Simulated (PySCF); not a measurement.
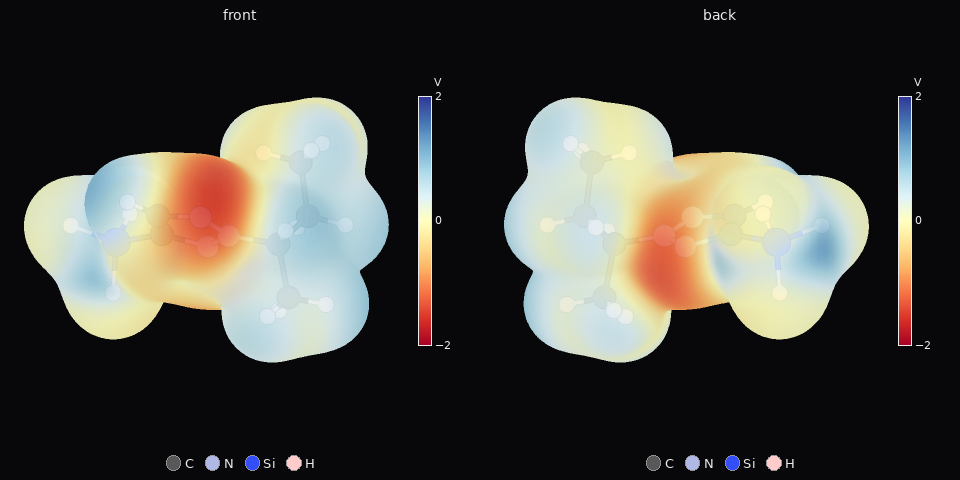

Figure 1: C6H13N3Si (SMILES CC[C@H](C)n1ncc([SiH3])n1). The electrostatic potential painted on the density surface at 0.002 e/bohr³, seen from the front and from behind; the colour scale runs from red (negative) to blue (positive).

Geometry: GFN2-xTB.

Theory: PySCF, PBE0/pcSseg-1, SCF density, gas phase, non-relativistic.

Input

```
{"job": {"kind": "nmr", "xc": "PBE0", "basis": "pcSseg-1"}, "charge": 0, "multiplicity": 1}
C     -1.915210     1.868593     0.137273
C     -1.901337     0.496683     0.799941
C     -1.412135    -0.598745    -0.152020
C     -1.495624    -1.980986     0.490245
N     -0.047154    -0.335342    -0.525622
N      0.317138    -0.157889    -1.771458
C      1.622668     0.045578    -1.707547
C      2.023067    -0.019172    -0.363420
Si     3.705138     0.180436     0.427128
N      0.922411    -0.264372     0.347221
H     -0.915490     2.149761    -0.185851
H     -2.568413     1.869946    -0.732797
H     -2.270804     2.621555     0.836193
H     -1.240467     0.514431     1.668368
H     -2.906799     0.240068     1.137456
H     -1.983897    -0.574256    -1.085489
H     -2.520902    -2.203372     0.772165
H     -0.869304    -2.007860     1.378409
H     -1.150468    -2.743662    -0.203911
H      2.209308     0.225216    -2.584284
H      4.657890     0.419710    -0.661177
H      4.054520    -1.042487     1.151486
H      3.681112     1.323152     1.341823
```

Command:

```sh
OMP_NUM_THREADS=1 python probes_run.py task.json out
```

Describe the electrostatic potential map.

The most negative region (about −1.5 V, or −35 kcal/mol for a unit charge) lies over N6, the most positive (about +1.1 V, or +25 kcal/mol for a unit charge) over Si9 and H20. N6 is a likely acceptor of a hydrogen bond.

The PBE0/pcSseg-1 NMR shielding run behind this (23 atoms in its input) took 58 s on one thread of Arm Neoverse V2, with a peak memory of 1.1 GiB. The host was shared with other jobs.
